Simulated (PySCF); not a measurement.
# Run report: C₂H₆AlCl, geometry relaxation

C₂H₆AlCl, computed with PBE0-D3(BJ)/def2-SVPD geometry optimisation, gas phase (PySCF 2.14.0).

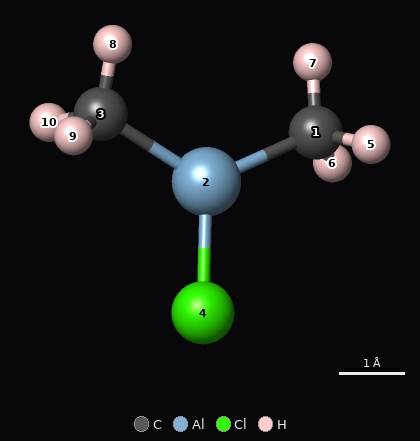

**Figure 1.** The input geometry (ball-and-stick view, seen at a tilt; atoms are numbered from 1 in the order of the input). Sticks mark near contacts.

**The input**
```
{"job": {"xc": "PBE0", "basis": "def2-SVPD", "d3": "d3bj", "grid": 2, "kind": "geom"}, "charge": 0, "multiplicity": 1}
C      0.715795    -1.315977     0.986837
Al    -0.601111    -0.056959     0.178265
C     -0.178565     1.375011    -1.143076
Cl    -2.546797    -0.267156     0.749945
H      0.759756    -1.204245     2.075457
H      0.435303    -2.358856     0.804447
H      1.731175    -1.183291     0.608822
H      0.886503     1.609038    -1.199038
H     -0.707940     2.304422    -0.907436
H     -0.494118     1.098013    -2.154222
```

The first line tells a small driver script what to run in PySCF; the rest is the geometry in Å.

Machine: 1 CPU thread, shared host.

Run as:
```bash
OMP_NUM_THREADS=1 python <driver script> task.json out
```

**Log**
```
step   0  E = -781.91031040  max force = 0.042529
step   1  E = -781.91395378  max force = 0.003527
step   2  E = -781.91435141  max force = 0.003044
step   3  E = -781.91460265  max force = 0.001867
step   4  E = -781.91464098  max force = 0.000622
step   5  E = -781.91464517  max force = 0.000259
optimisation converged
```

**Trajectory as extended XYZ (Å, eV, eV/Å), 6 frames, from step=0 to step=5**
```
10
Properties=species:S:1:pos:R:3:forces:R:3 step=0 energy=-21276.86329
C     0.7158   -1.3160    0.9868   -0.5161   0.4437  -0.2861
Al   -0.6011   -0.0570    0.1783    2.1869   0.2133  -0.6450
C    -0.1786    1.3750   -1.1431   -0.2181  -0.4747   0.5288
Cl   -2.5468   -0.2672    0.7500   -1.6031  -0.1634   0.4636
H     0.7598   -1.2043    2.0755   -0.0513   0.0734   0.2444
H     0.4353   -2.3589    0.8044   -0.1304  -0.2065  -0.0679
H     1.7312   -1.1833    0.6088    0.2672   0.1038  -0.1596
H     0.8865    1.6090   -1.1990    0.3203  -0.0012   0.0440
H    -0.7079    2.3044   -0.9074   -0.1409   0.1608   0.0949
H    -0.4941    1.0980   -2.1542   -0.1146  -0.1490  -0.2171
10
Properties=species:S:1:pos:R:3:forces:R:3 step=1 energy=-21276.96243
C     0.5907   -1.6434    0.3434    0.1584   0.0384   0.1287
Al   -0.5200   -0.0589    0.1655   -0.1717   0.0250   0.0387
C    -0.0546    1.7077   -0.5000    0.0841  -0.0444  -0.1814
Cl   -2.5615   -0.2854    0.7714    0.0493  -0.0126  -0.0111
H     0.7233   -1.8058    1.4296    0.0370  -0.0591  -0.0500
H     0.1530   -2.5728   -0.0520   -0.0846   0.0874  -0.0235
H     1.5975   -1.5250   -0.0885   -0.0441   0.0081   0.0062
H     1.0244    1.9296   -0.4881   -0.0273  -0.0428   0.0117
H    -0.5872    2.5415   -0.0198   -0.0406  -0.0850   0.0608
H    -0.3657    1.7128   -1.5623    0.0395   0.0851   0.0198
10
Properties=species:S:1:pos:R:3:forces:R:3 step=2 energy=-21276.97325
C     0.5929   -1.6254    0.3475    0.0679   0.0152   0.1465
Al   -0.5432   -0.0601    0.1726   -0.0655   0.0104   0.0122
C    -0.0496    1.6912   -0.5059   -0.0097  -0.0166  -0.1565
Cl   -2.5826   -0.2914    0.7780    0.0555  -0.0052  -0.0135
H     0.7411   -1.8067    1.4276    0.0240  -0.0494  -0.0321
H     0.1471   -2.5454   -0.0578   -0.0515   0.0128  -0.0289
H     1.5913   -1.4955   -0.0973   -0.0221   0.0146  -0.0205
H     1.0315    1.8959   -0.4798   -0.0009  -0.0291   0.0321
H    -0.5790    2.5204   -0.0156   -0.0194  -0.0126   0.0409
H    -0.3497    1.7174   -1.5701    0.0218   0.0600   0.0199
10
Properties=species:S:1:pos:R:3:forces:R:3 step=3 energy=-21276.98009
C     0.5960   -1.6173    0.3616   -0.0250   0.0122   0.0960
Al   -0.5522   -0.0595    0.1748    0.0355  -0.0004  -0.0103
C    -0.0500    1.6845   -0.5206   -0.0681  -0.0156  -0.0735
Cl   -2.5866   -0.2978    0.7801    0.0069  -0.0017  -0.0008
H     0.7642   -1.8260    1.4322    0.0027  -0.0137  -0.0135
H     0.1293   -2.5219   -0.0565   -0.0036  -0.0159  -0.0238
H     1.5830   -1.4838   -0.1047    0.0108   0.0012  -0.0318
H     1.0319    1.8759   -0.4699    0.0235   0.0017   0.0292
H    -0.5810    2.5025   -0.0118    0.0130   0.0175   0.0157
H    -0.3348    1.7439   -1.5860    0.0042   0.0147   0.0129
10
Properties=species:S:1:pos:R:3:forces:R:3 step=4 energy=-21276.98113
C     0.5967   -1.6186    0.3690   -0.0173   0.0094   0.0292
Al   -0.5481   -0.0587    0.1731    0.0320   0.0002  -0.0083
C    -0.0525    1.6861   -0.5277   -0.0320  -0.0102  -0.0203
Cl   -2.5810   -0.2993    0.7790   -0.0150  -0.0015   0.0050
H     0.7699   -1.8369    1.4362   -0.0015  -0.0005  -0.0029
H     0.1212   -2.5170   -0.0548    0.0060  -0.0079  -0.0105
H     1.5805   -1.4888   -0.1061    0.0059  -0.0055  -0.0119
H     1.0296    1.8765   -0.4668    0.0091   0.0058   0.0102
H    -0.5835    2.4993   -0.0101    0.0118   0.0099   0.0052
H    -0.3330    1.7579   -1.5927    0.0010   0.0003   0.0043
10
Properties=species:S:1:pos:R:3:forces:R:3 step=5 energy=-21276.98124
C     0.5964   -1.6198    0.3706   -0.0035   0.0036   0.0032
Al   -0.5457   -0.0585    0.1722    0.0133   0.0006  -0.0034
C    -0.0536    1.6872   -0.5292   -0.0077  -0.0036  -0.0029
Cl   -2.5790   -0.2992    0.7788   -0.0108  -0.0010   0.0038
H     0.7693   -1.8396    1.4374   -0.0012   0.0006  -0.0005
H     0.1201   -2.5171   -0.0551    0.0029  -0.0008  -0.0026
H     1.5804   -1.4924   -0.1057    0.0006  -0.0031  -0.0010
H     1.0288    1.8784   -0.4668    0.0014   0.0016   0.0010
H    -0.5828    2.5001   -0.0092    0.0046   0.0022   0.0016
H    -0.3340    1.7613   -1.5938    0.0004  -0.0002   0.0009
```

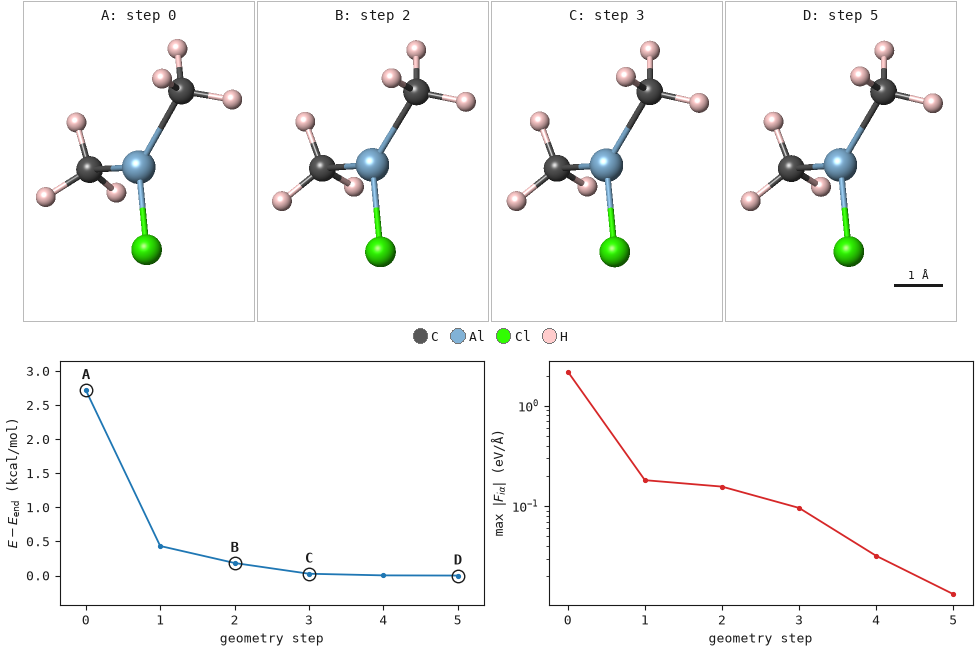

**Figure 2.** Frames of the relaxation (ball-and-stick view, seen at a tilt) above the curves, on which the letters mark them (steps are counted from 0).

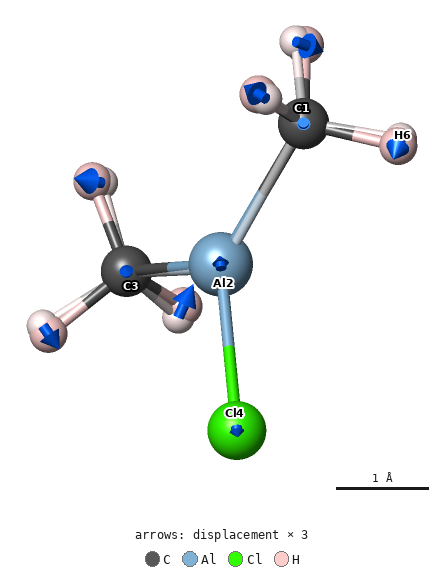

**Figure 3.** Start (faint) and end (solid) with the displacements as blue arrows, magnified 3 times (ball-and-stick view, seen at a tilt). The two geometries are laid on each other by the best rigid fit. After 5 geometry steps the energy has fallen by 2.72 kcal/mol. Largest force component: 2.2 eV/Å at the start, 0.013 eV/Å at the end. The largest moves after the best rigid fit, 0.14 Å, are those of H7, H8 and H10. Largest moves by element: H 0.14 Å, Al 0.05 Å, Cl 0.04 Å, C 0.04 Å. Among the contacts that change: Al2–Cl4 2.039 → 2.135 Å, Al2–C3 1.994 → 1.945 Å, C1–H7 1.092 → 1.101 Å, C1–H5 1.095 → 1.103 Å. (Atoms are counted from 1 in the order of the input.)

**Key numbers**

- outcome: converged
- total energy: −781.914645 hartree
- dipole moment: 2.33 D
- point group: C1
- wall time: 82 s
- peak memory: 0.57 GiB

Hardware: one thread of Intel Xeon Platinum 8259CL. The machine was shared with other jobs.
